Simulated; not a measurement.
## Single-point calculation of Ca

System: Ca (P6₃/mmc, 2 atoms in the cell).
Method: DFT, PBEsol, plane waves, PAW, Ueff = 4 eV on Ca f.

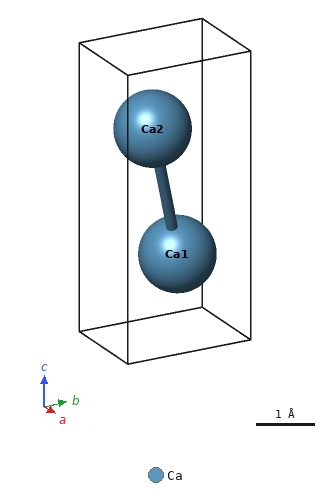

*The input geometry (ball-and-stick view of the cell of the calculation, seen slightly off an axis; atoms are numbered from 1 in the order of the input). An atom can appear more than once, as a periodic image.*

### Input file
```yaml
crystal:
  lattice:
    - [3.04675355, 0.0, 0.0]
    - [-1.523376775, 2.6385659733, 0.0]
    - [0.0, 0.0, 5.0744800069]
  atoms:
    - { symbol: Ca, position: [0.3333333333, 0.6666666667, 0.25] }
    - { symbol: Ca, position: [0.6666666667, 0.3333333333, 0.75] }
kpoints:
  mp_grid: { grid: [11, 11, 6] }
scf:
  occupations: { method: fermi_dirac, width: 0.08 }
  max_iter: 80
hamiltonian:
  xc: pbesol
  pseudopotentials: { kind: paw }
  hubbard: { sites: [{ species: Ca, l: f, u_eff: 4.0 }] }
output:
  forces: true
  stress: true
  eigenvalues: true
  populations: true
```

Launch command:
```bash
dft run input.yaml --threads 1 --pin off --max-ram 2048MiB --backend cpu --events-out ev --progress --plain --runs-dir out
```

### What the program printed
```
Error: inconsistent input (hamiltonian.hubbard.sites[].l, hamiltonian.hubbard.sites[].shell): the file of Ca doesn't list 4f, and it can't be added: PBE doesn't bind the shell 4f of the free atom, whose level lies at +0.99 eV. Type an atom or ion with it (hamiltonian.pseudopotentials.projection_atoms), take another file or name another shell
```

### What the run reported

```tsv
quantity	value
outcome	refused by the program
space group (tolerance 0.01 Å)	P6₃/mmc (194)
hardware	1 thread of Arm Neoverse V1, 112 GiB of memory available, shared host
```

### Diagnosis

A setting was made wrong on purpose: a U on a shell that isn't there (`hamiltonian.hubbard`). The program refused the input: “inconsistent input (hamiltonian.hubbard.sites[].l, hamiltonian.hubbard.sites[].shell): the file of Ca doesn't list 4f, and it can't be added: PBE doesn't bind the shell 4f of the free atom, whose level lies at +0.99 eV …”

The run behind this (2 atoms in its input) lasted 0.12 s of wall time on one thread of Arm Neoverse V1. The machine was shared, and the program was a development build.
